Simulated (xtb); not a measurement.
# Energy and gradient calculation, with input and output: C2H4F2OS

C2H4F2OS, computed with GFN0-xTB (xtb 6.7.1).

The geometry was optimised with GFN2-xTB.

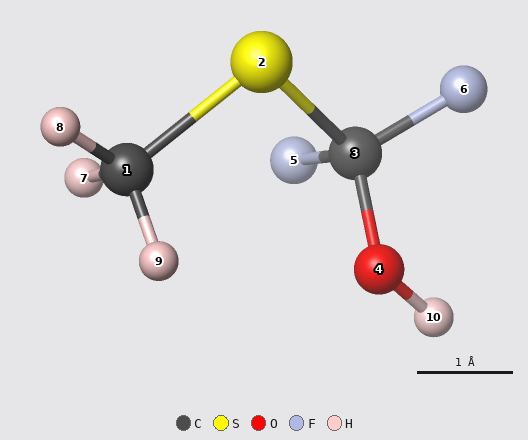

Fig. 1: The structure (ball-and-stick view, seen at a tilt; atoms are numbered from 1 in the order of the input). Bond lengths as drawn: C–F 1.35 to 1.37 Å, C–H 1.08 to 1.09 Å, C–O 1.33 Å, C–S 1.82 Å and H–O 0.97 Å.

Input file (struc.xyz):
```
10
C2H4F2OS
C     -0.91790    -0.74058    -1.09052
S     -1.14755    -0.40130     0.67819
C      0.36954     0.57632     0.92066
O      1.44709    -0.13704     0.59336
F      0.31503     1.73126     0.18649
F      0.42087     1.00800     2.20328
H     -0.90080     0.19760    -1.63681
H     -1.77273    -1.33552    -1.39364
H      0.00215    -1.29854    -1.23123
H      2.26740     0.34859     0.77310
```

File xtb.inp:
```
$chrg 0
$spin 0
$end
```

Launch command:
```bash
xtb struc.xyz --grad --input xtb.inp --gfn 0 | tee out.txt
```

Output:
```
* xtb version 6.7.1
   ID    Z sym.   atoms
    1    6 C      1, 3
    2   16 S      2
    3    8 O      4
    4    9 F      5, 6
    5    1 H      7-10

           -------------------------------------------------
          |                Calculation Setup                |
           -------------------------------------------------

          program call               : xtb struc.xyz --grad --input xtb.inp --gfn 0
          coordinate file            : struc.xyz
          omp threads                :                     1

           -------------------------------------------------
          |                 G F N 0 - x T B                 |
           -------------------------------------------------

      * Hamiltonian:
        H0-scaling (s, p, d)           2.000000    2.486800    2.270000
        zeta-weighting                 1.000000
      * Dispersion:
        s8                             2.850000
        a1                             0.800000
        a2                             4.600000
        s9                             0.000000
      * Repulsion:
        kExp                           1.500000
        rExp                           1.000000
      * Coulomb:
        alpha                          0.000000
        third order                    atomic
        anisotropic                    false
      * Polar bond correction:
        rad-shift                      0.053700
        strength                      -0.012900
        en-exp                         3.484700
        en-scale                       0.509700

          ...................................................
          :                      SETUP                      :
          :.................................................:
          :  # basis functions                  38          :
          :  # atomic orbitals                  37          :
          :  # shells                           21          :
          :  # electrons                        38          :
          :  electronic temp.          300.0000000     K    :
          :  accuracy                    1.0000000          :
          :  -> integral cutoff          0.2500000E+02      :
          :  -> integral neglect         0.1000000E-07      :
          ...................................................
  Checking positiv definite overlap ...  done.

         #    Occupation            Energy/Eh            Energy/eV
      -------------------------------------------------------------
         1        2.0000           -0.8233570             -22.4047
       ...           ...                  ...                  ...
        13        2.0000           -0.4648752             -12.6499
        14        2.0000           -0.4412972             -12.0083
        15        2.0000           -0.4346884             -11.8285
        16        2.0000           -0.4342464             -11.8164
        17        2.0000           -0.4262615             -11.5992
        18        2.0000           -0.4229011             -11.5077
        19        2.0000           -0.3996273             -10.8744 (HOMO)
        20                         -0.2231021              -6.0709 (LUMO)
        21                         -0.1680701              -4.5734
        22                         -0.1555521              -4.2328
        23                         -0.1184819              -3.2241
        24                         -0.0935246              -2.5449
       ...                                ...                  ...
        37                          0.4526292              12.3167
      -------------------------------------------------------------
                  HL-Gap            0.1765251 Eh            4.8035 eV
             Fermi-level            0.0000000 Eh            0.0000 eV

 EHT (total)                   0 d,  0 h,  0 min,  0.002 sec
 EHT setup                      ...        0 min,  0.000 sec (  2.838%)
 Coordination number            ...        0 min,  0.000 sec (  1.195%)
 EEQ model density              ...        0 min,  0.000 sec (  1.258%)
 D4 Dispersion                  ...        0 min,  0.000 sec (  3.912%)
 Integral evaluation            ...        0 min,  0.001 sec ( 29.234%)
 Cholesky factorization         ...        0 min,  0.000 sec (  1.841%)
 Zeroth order Hamiltonian       ...        0 min,  0.000 sec ( 11.802%)
 Gradient calculation           ...        0 min,  0.001 sec ( 45.217%)

         :::::::::::::::::::::::::::::::::::::::::::::::::::::
         ::                     SUMMARY                     ::
         :::::::::::::::::::::::::::::::::::::::::::::::::::::
         :: total energy             -20.700136796081 Eh    ::
         :: gradient norm              0.024738762654 Eh/a0 ::
         :: HOMO-LUMO gap              4.803493626714 eV    ::
         ::.................................................::
         :: H0 energy                -20.694421699452 Eh    ::
         :: repulsion energy           0.126029867141 Eh    ::
         :: electrostat energy        -0.093828678116 Eh    ::
         :: -> Gsolv                   0.000000000000 Eh    ::
         ::    -> Gsasa                0.000000000000 Eh    ::
         ::    -> Gshift               0.000000000000 Eh    ::
         :: dispersion energy         -0.002608319323 Eh    ::
         :: short-range corr.         -0.035307966330 Eh    ::
         :: add. restraining           0.000000000000 Eh    ::
         :: total charge              -0.000000000000 e     ::
         :::::::::::::::::::::::::::::::::::::::::::::::::::::

           -------------------------------------------------
          |                Property Printout                |
           -------------------------------------------------

    * Orbital Energies and Occupations

         #    Occupation            Energy/Eh            Energy/eV
      -------------------------------------------------------------
         1        2.0000           -0.8233570             -22.4047
       ...           ...                  ...                  ...
         7        2.0000           -0.5370621             -14.6142
         8        2.0000           -0.5344313             -14.5426
         9        2.0000           -0.5096833             -13.8692
        10        2.0000           -0.5065643             -13.7843
        11        2.0000           -0.4915790             -13.3765
        12        2.0000           -0.4758875             -12.9496
        13        2.0000           -0.4648752             -12.6499
        14        2.0000           -0.4412972             -12.0083
        15        2.0000           -0.4346884             -11.8285
        16        2.0000           -0.4342464             -11.8164
        17        2.0000           -0.4262615             -11.5992
        18        2.0000           -0.4229011             -11.5077
        19        2.0000           -0.3996273             -10.8744 (HOMO)
        20                         -0.2231021              -6.0709 (LUMO)
        21                         -0.1680701              -4.5734
        22                         -0.1555521              -4.2328
        23                         -0.1184819              -3.2241
        24                         -0.0935246              -2.5449
        25                         -0.0896789              -2.4403
        26                         -0.0572728              -1.5585
        27                         -0.0359473              -0.9782
        28                         -0.0050640              -0.1378
        29                          0.0494665               1.3461
        30                          0.1202693               3.2727
       ...                                ...                  ...
        37                          0.4526292              12.3167
      -------------------------------------------------------------
                  HL-Gap            0.1765251 Eh            4.8035 eV
             Fermi-level            0.0000000 Eh            0.0000 eV

     #   Z          covCN         q      C6AA      α(0)
     1   6 C        3.745    -0.402    32.819     8.270
     2  16 S        2.002     0.022   137.651    19.781
     3   6 C        3.390     0.680    15.432     6.105
     4   8 O        1.680    -0.644    26.023     6.901
     5   9 F        0.804    -0.265    11.975     3.986
     6   9 F        0.812    -0.262    11.942     3.980
     7   1 H        0.925     0.176     1.231     1.735
     8   1 H        0.925     0.163     1.307     1.788
     9   1 H        0.925     0.194     1.132     1.664
    10   1 H        0.804     0.340     0.613     1.229

 Mol. C6AA /au·bohr⁶  :       1382.220139
 Mol. C8AA /au·bohr⁸  :      39287.261402
 Mol. α(0) /au        :         55.439591

Wiberg/Mayer (AO) data.
largest (>0.10) Wiberg bond orders for each atom

 ---------------------------------------------------------------------------
     #   Z sym  total        # sym  WBO       # sym  WBO       # sym  WBO
 ---------------------------------------------------------------------------
     1   6 C    3.967 --     2 S    1.015     9 H    0.978     7 H    0.978
                             8 H    0.975
     2  16 S    2.086 --     1 C    1.015     3 C    0.941
     3   6 C    3.739 --     4 O    1.066     2 S    0.941     6 F    0.872
                             5 F    0.843
     4   8 O    2.162 --     3 C    1.066    10 H    0.970
     5   9 F    0.972 --     3 C    0.843
     6   9 F    0.992 --     3 C    0.872
     7   1 H    0.988 --     1 C    0.978
     8   1 H    0.980 --     1 C    0.975
     9   1 H    0.994 --     1 C    0.978
    10   1 H    1.004 --     4 O    0.970
 ---------------------------------------------------------------------------

Topologies differ in total number of bonds
Writing topology from bond orders to xtbtopo.mol

 dipole moment from electron density (au)
     X       Y       Z
   0.8230  -0.4278  -0.7276  total (Debye):    2.996

           -------------------------------------------------
          | TOTAL ENERGY              -20.700136796081 Eh   |
          | GRADIENT NORM               0.024738762654 Eh/α |
          | HOMO-LUMO GAP               4.803493626714 eV   |
           -------------------------------------------------

------------------------------------------------------------------------
------------------------------------------------------------------------
 total:
 *  cpu-time:     0 d,  0 h,  0 min,  0.011 sec
 * ratio c/w:     1.000 speedup
 SCF:
 *  cpu-time:     0 d,  0 h,  0 min,  0.002 sec
 * ratio c/w:     1.000 speedup
```

Standard error:
```
normal termination of xtb
```

Results in brief:

| quantity | value |
| --- | --- |
| outcome | converged |
| electrons treated | 38 |
| total energy | −20.700137 hartree |
| dispersion energy | −0.002608 hartree |
| basis functions | 38 |
| largest force | 0.808 eV/Å |
| HOMO | −10.87 eV |
| LUMO | −6.07 eV |
| dipole moment | 3.00 D |
| hardware | 1 thread of Intel Xeon (Emerald Rapids), 128 GiB of memory available, shared host |
| peak memory | 0.072 GiB |
